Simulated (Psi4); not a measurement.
Field calculation of CH$_{5}$B (charge −1)

The run: field calculation of CH$_{5}$B, charge −1, multiplicity 2, SMILES [BH2-]C. Method and program: SPW92/def2-TZVPPD, UKS, in an applied electric field (Psi4 1.11).

The geometry comes from this level: GFN2-xTB.

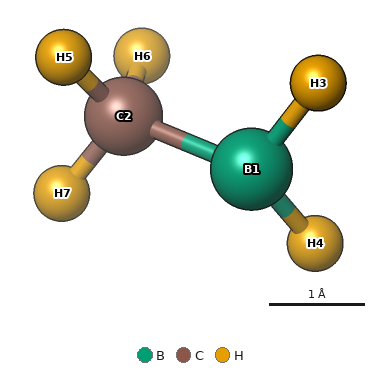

Figure 1. The structure (ball-and-stick view, seen at a tilt; atoms are numbered from 1 in the order of the input).

### Input (ch5b.py)
```python
import psi4

psi4.set_memory(1600000000)
psi4.set_num_threads(1)
psi4.set_output_file('ch5b.out', False)

with open('ch5b.xyz') as f:
    atoms = ''.join(f.readlines()[2:])
m = psi4.geometry('-1 2\n' + atoms + 'symmetry c1\nno_reorient\nno_com')

psi4.set_options({
    'basis': 'def2-TZVPPD',
    'reference': 'uks',
    'scf_type': 'df',
    'perturb_h': True,
    'perturb_with': 'dipole',
    'perturb_dipole': [0.0, 0.0, 0.002],
})

e, wfn = psi4.energy('spw92', return_wfn=True)
print(f'total energy {e:.8f} hartree = {e * 27.211386:.5f} eV')
```

### File ch5b.xyz
```
7
CH5B
B     -0.367620    -0.876680     0.296410
C      0.129860     0.657930    -0.010930
H      0.566410    -1.652080     0.572900
H     -1.111250    -1.340120    -0.587590
H      0.713810     1.090030     0.817870
H      0.779370     0.770230    -0.909000
H     -0.710590     1.350700    -0.179660
```

Launch command:
```bash
python ch5b.py
```

### Log
```
Psi4 1.11 release

   => Loading Basis Set <=

    Name: DEF2-TZVPPD
    Role: ORBITAL
    Keyword: BASIS

         ---------------------------------------------------------
                                   SCF
                              UKS Reference
                        1 Threads,   1525 MiB Core
         ---------------------------------------------------------

  ==> Geometry <==

    Molecular point group: c1
    Full point group: C1

    Geometry (in Angstrom), charge = -1, multiplicity = 2:

       Center              X                  Y                   Z               Mass
    ------------   -----------------  -----------------  -----------------  -----------------
         B           -0.367620000000    -0.876680000000     0.296410000000    11.009305360000
         C            0.129860000000     0.657930000000    -0.010930000000    12.000000000000
         H            0.566410000000    -1.652080000000     0.572900000000     1.007825032230
         H           -1.111250000000    -1.340120000000    -0.587590000000     1.007825032230
         H            0.713810000000     1.090030000000     0.817870000000     1.007825032230
         H            0.779370000000     0.770230000000    -0.909000000000     1.007825032230
         H           -0.710590000000     1.350700000000    -0.179660000000     1.007825032230

  Running in c1 symmetry.

  Rotational constants: A =      2.82741  B =      0.64278  C =      0.60920 [cm^-1]
  Rotational constants: A =  84763.69604  B =  19270.09122  C =  18263.24354 [MHz]
  Nuclear repulsion =   30.814163395055004

  Charge       = -1
  Multiplicity = 2
  Electrons    = 17
  Nalpha       = 9
  Nbeta        = 8

  ==> Algorithm <==

  SCF Algorithm Type is DF.
  DIIS enabled.
  MOM disabled.
  Fractional occupation disabled.
  Guess Type is SAD.
  Energy threshold   = 1.00e-06
  Density threshold  = 1.00e-06
  Integral threshold = 1.00e-12

  ==> Primary Basis <==

  Basis Set: DEF2-TZVPPD
    Blend: DEF2-TZVPPD
    Number of shells: 61
    Number of basis functions: 159
    Number of Cartesian functions: 176
    Spherical Harmonics?: true
    Max angular momentum: 3

  ==> DFT Potential <==

   => LibXC <=

    Version 7.1.2

   => Composite Functional: SPW92 <=

    Slater exchange

    Deriv               =              1
    GGA                 =          FALSE
    Meta                =          FALSE

    Exchange Hybrid     =          FALSE
    MP2 Hybrid          =          FALSE

   => Exchange Functionals <=

    1.0000         XC_LDA_X

   => Correlation Functionals <=

    1.0000      XC_LDA_C_PW

   => LibXC Density Thresholds  <==

    XC_LDA_C_PW:  1.00E-15
    XC_LDA_X:  1.00E-15

   => Molecular Quadrature <=

    Radial Scheme          =       TREUTLER
    Pruning Scheme         =           NONE
    Nuclear Scheme         =       TREUTLER

    Blocking Scheme        =         OCTREE
    BS radius alpha        =              1
    Pruning alpha          =              1
    Radial Points          =             75
    Spherical Points       =            302
    Total Points           =         153312
    Total Blocks           =           1191
    Max Points             =            256
    Max Functions          =            159
    Weights Tolerance      =       1.00E-15

   => Loading Basis Set <=

    Name: (DEF2-TZVPPD AUX)
    Role: JKFIT
    Keyword: DF_BASIS_SCF

  ==> Integral Setup <==

  DFHelper Memory: AOs need 0.051 GiB; user supplied 0.958 GiB.
  SCF_SUBTYPE=INCORE selected. In-core MEM_DF algorithm will be used.
  Using in-core AOs.

  ==> MemDFJK: Density-Fitted J/K Matrices <==

    J tasked:                   Yes
    K tasked:                    No
    wK tasked:                   No
    Memory [MiB]:               981
    Algorithm:                 Core
    Schwarz Cutoff:           1E-12
    Mask sparsity (%):       0.0079
    Fitting Condition:        1E-10

   => Auxiliary Basis Set <=

  Basis Set: (DEF2-TZVPPD AUX)
    Blend: DEF2-UNIVERSAL-JKFIT
    Number of shells: 80
    Number of basis functions: 240
    Number of Cartesian functions: 278
    Spherical Harmonics?: true
    Max angular momentum: 4

  Cached 100.0% of DFT collocation blocks in 0.160 [GiB].

  Perturbing V by 0.002000 mu(z).
  Minimum eigenvalue in the overlap matrix is 3.5953976209E-05.
  Reciprocal condition number of the overlap matrix is 3.3567917158E-06.
    Using symmetric orthogonalization.

  ==> Pre-Iterations <==

  SCF Guess: Superposition of Atomic Densities via on-the-fly atomic UHF (no occupation information).

   -------------------------
    Irrep   Nso     Nmo
   -------------------------
     A        159     159
   -------------------------
    Total     159     159
   -------------------------

  ==> Iterations <==

                           Total Energy        Delta E     RMS |[F,P]|

   @DF-UKS iter SAD:   -64.59521983934947   -6.45952e+01   0.00000e+00
   @DF-UKS iter   1:   -64.55659546921717    3.86244e-02   6.69041e-03 DIIS/ADIIS
   @DF-UKS iter   2:   -61.46512029122136    3.09148e+00   1.14027e-02 DIIS/ADIIS
   @DF-UKS iter   3:   -65.18046595126782   -3.71535e+00   1.55815e-03 DIIS/ADIIS
   @DF-UKS iter   4:   -65.22795420872984   -4.74883e-02   8.01439e-04 DIIS/ADIIS
   @DF-UKS iter   5:   -65.23518204571155   -7.22784e-03   3.92850e-04 DIIS/ADIIS
   @DF-UKS iter   6:   -65.23787242447611   -2.69038e-03   6.95701e-05 DIIS
   @DF-UKS iter   7:   -65.23797337178991   -1.00947e-04   1.35125e-05 DIIS
   @DF-UKS iter   8:   -65.23797646290464   -3.09111e-06   4.72384e-06 DIIS
   @DF-UKS iter   9:   -65.23797688469898   -4.21794e-07   1.48922e-06 DIIS
   @DF-UKS iter  10:   -65.23797693355976   -4.88608e-08   1.45416e-07 DIIS
  Energy and wave function converged.

  ==> Post-Iterations <==

   Electrons on quadrature grid:
      Nalpha   =    9.0000094340 ; deviation = 9.434e-06
      Nbeta    =    8.0000041845 ; deviation = 4.184e-06
      Ntotal   =   17.0000136185 ; deviation = 1.362e-05

   @Spin Contamination Metric:   1.663358511E-03
   @S^2 Expected:                7.500000000E-01
   @S^2 Observed:                7.516633585E-01
   @S   Expected:                5.000000000E-01
   @S   Observed:                5.000000000E-01

    Orbital Energies [Eh]
    ---------------------

    Alpha Occupied:

       1A     -9.565630     2A     -6.183739     3A     -0.419917
       4A     -0.203906     5A     -0.159712     6A     -0.154530
       7A     -0.065143     8A     -0.046908     9A      0.087575

    Alpha Virtual:

      10A      0.125465    11A      0.144205    12A      0.195571
      13A      0.201214    14A      0.215804    15A      0.219241
      16A      0.227277    17A      0.230901    18A      0.244428
      19A      0.274979    20A      0.277686    21A      0.292718
      22A      0.304892    23A      0.313721    24A      0.319103
      25A      0.335775    26A      0.368323    27A      0.391157
      28A      0.396524    29A      0.399876    30A      0.405217
      31A      0.413122    32A      0.435136    33A      0.448651
      34A      0.452858    35A      0.460831    36A      0.462138
      37A      0.478132    38A      0.489595    39A      0.509501
      40A      0.515671    41A      0.522211    42A      0.551967
      43A      0.558379    44A      0.574460    45A      0.585895
      46A      0.594776    47A      0.617288    48A      0.633180
      49A      0.649897    50A      0.761272    51A      0.762573
      52A      0.790102    53A      0.804241    54A      0.808295
      55A      0.847857    56A      0.861222    57A      0.871074
      58A      0.892543    59A      0.965616    60A      0.978762
      61A      1.005653    62A      1.081866    63A      1.145523
      64A      1.151724    65A      1.166541    66A      1.204601
      67A      1.224053    68A      1.227480    69A      1.232000
      70A      1.250379    71A      1.297059    72A      1.351649
      73A      1.359512    74A      1.424345    75A      1.488453
      76A      1.511770    77A      1.527055    78A      1.596512
      79A      1.637047    80A      1.641756    81A      1.644659
      82A      1.699474    83A      1.726912    84A      1.756957
      85A      1.936234    86A      2.030332    87A      2.064187
      88A      2.090002    89A      2.138064    90A      2.162398
      91A      2.202775    92A      2.215146    93A      2.248267
      94A      2.346531    95A      2.457333    96A      2.563295
      97A      2.594540    98A      2.632300    99A      2.656444
     100A      2.708910   101A      2.856874   102A      2.859617
     103A      2.881288   104A      2.982990   105A      3.086678
     106A      3.129362   107A      3.152835   108A      3.174271
     109A      3.233606   110A      3.266595   111A      3.304086
     112A      3.333673   113A      3.366340   114A      3.500296
     115A      3.540516   116A      3.591371   117A      3.601478
     118A      3.644465   119A      3.696132   120A      3.734551
     121A      3.762429   122A      3.812000   123A      3.854823
     124A      3.900744   125A      3.979731   126A      4.068548
     127A      4.086975   128A      4.140535   129A      4.142562
     130A      4.184095   131A      4.199417   132A      4.291749
     133A      4.305358   134A      4.343117   135A      4.360606
     136A      4.389350   137A      4.393907   138A      4.470449
     139A      4.481362   140A      4.510268   141A      4.673975
     142A      4.726777   143A      4.758643   144A      4.765218
     145A      4.774047   146A      4.866501   147A      4.962509
     148A      4.973585   149A      5.102625   150A      5.253868
     151A      5.279253   152A      5.342543   153A      5.383072
     154A      5.487639   155A      5.499355   156A      5.769727
     157A      5.782144   158A     15.182690   159A     23.507376

    Beta Occupied:

       1A     -9.565839     2A     -6.176813     3A     -0.417567
       4A     -0.191255     5A     -0.158073     6A     -0.150111
       7A     -0.058857     8A     -0.039910

    Beta Virtual:

       9A      0.119933    10A      0.139475    11A      0.150087
      12A      0.198798    13A      0.206159    14A      0.221430
      15A      0.226259    16A      0.235778    17A      0.238153
      18A      0.253615    19A      0.279532    20A      0.282456
      21A      0.304170    22A      0.313762    23A      0.319073
      24A      0.335721    25A      0.342015    26A      0.375196
      27A      0.396318    28A      0.403023    29A      0.404880
      30A      0.411855    31A      0.417685    32A      0.441106
      33A      0.452280    34A      0.459812    35A      0.466779
      36A      0.470950    37A      0.482740    38A      0.497789
      39A      0.516441    40A      0.522098    41A      0.526767
      42A      0.560495    43A      0.565094    44A      0.586571
      45A      0.598576    46A      0.599200    47A      0.622825
      48A      0.637457    49A      0.654219    50A      0.770472
      51A      0.775242    52A      0.796673    53A      0.812253
      54A      0.812566    55A      0.856692    56A      0.870192
      57A      0.885170    58A      0.911207    59A      0.980576
      60A      0.982668    61A      1.017680    62A      1.091063
      63A      1.158254    64A      1.160758    65A      1.170592
      66A      1.214651    67A      1.233363    68A      1.234943
      69A      1.243439    70A      1.259675    71A      1.316040
      72A      1.364188    73A      1.367741    74A      1.437656
      75A      1.495166    76A      1.516783    77A      1.536647
      78A      1.603642    79A      1.645394    80A      1.648892
      81A      1.649644    82A      1.702988    83A      1.734260
      84A      1.760336    85A      1.941356    86A      2.042259
      87A      2.083424    88A      2.096833    89A      2.162195
      90A      2.186211    91A      2.242247    92A      2.243030
      93A      2.273012    94A      2.370967    95A      2.475295
      96A      2.578234    97A      2.609478    98A      2.647536
      99A      2.667982   100A      2.723573   101A      2.859978
     102A      2.861492   103A      2.886186   104A      2.984468
     105A      3.089061   106A      3.133198   107A      3.154659
     108A      3.180583   109A      3.236889   110A      3.269845
     111A      3.311994   112A      3.336166   113A      3.373155
     114A      3.502699   115A      3.544247   116A      3.594468
     117A      3.604197   118A      3.647571   119A      3.700716
     120A      3.739583   121A      3.767201   122A      3.814522
     123A      3.858749   124A      3.906845   125A      3.984041
     126A      4.072897   127A      4.089812   128A      4.144231
     129A      4.147376   130A      4.188513   131A      4.203409
     132A      4.296072   133A      4.308036   134A      4.346439
     135A      4.365110   136A      4.392429   137A      4.398497
     138A      4.477635   139A      4.489047   140A      4.514100
     141A      4.679547   142A      4.730572   143A      4.763648
     144A      4.771867   145A      4.779284   146A      4.871535
     147A      4.966297   148A      4.977628   149A      5.105883
     150A      5.255886   151A      5.284021   152A      5.345151
     153A      5.385373   154A      5.490068   155A      5.501384
     156A      5.772441   157A      5.783647   158A     15.195071
     159A     23.507424

    Final Occupation by Irrep:
              A
    DOCC [     8 ]
    SOCC [     1 ]
    NA   [     9 ]
    NB   [     8 ]

  @DF-UKS Final Energy:   -65.23797693355976

   => Energetics <=

    Nuclear Repulsion Energy =             30.8141633950550045
    One-Electron Energy =                -151.3099953429319271
    Two-Electron Energy =                  65.9423937864793004
    DFT Exchange-Correlation Energy =     -10.6845387721621385
    Empirical Dispersion Energy =           0.0000000000000000
    VV10 Nonlocal Energy =                  0.0000000000000000
    Total Energy =                        -65.2379769335597643

  UHF NO Occupations:
  HONO-2 :    7  A 1.9997855
  HONO-1 :    8  A 1.9996080
  HONO-0 :    9  A 1.0000000
  LUNO+0 :   10  A 0.0003920
  LUNO+1 :   11  A 0.0002145
  LUNO+2 :   12  A 0.0001829
  LUNO+3 :   13  A 0.0000384

Computation Completed

Properties will be evaluated at   0.000000,   0.000000,   0.000000 [a0]

Properties computed using the SCF density matrix

 Multipole Moments:

 ------------------------------------------------------------------------------------
     Multipole            Electronic (a.u.)      Nuclear  (a.u.)        Total (a.u.)
 ------------------------------------------------------------------------------------

 L = 1.  Multiply by 2.5417464519 to convert [e a0] to [Debye]
 Dipole X            :          2.5043670           -1.5518242            0.9525428
 Dipole Y            :          1.9304326           -0.4101840            1.5202487
 Dipole Z            :         -3.2473688            2.1372614           -1.1101074
 Magnitude           :                                                    2.1096996

 ------------------------------------------------------------------------------------

	total time  =         10 seconds =       0.17 minutes
```

### Summary

- outcome: converged
- total energy: −65.237977 hartree
- basis functions: 159
- ⟨S²⟩: 0.752
- hardware: 1 thread of AMD EPYC (Zen 5), 16 GiB of memory available, shared host
- wall time: 10 s
- peak memory: 0.42 GiB

The record of the run, not the program, notes: unbound anion.
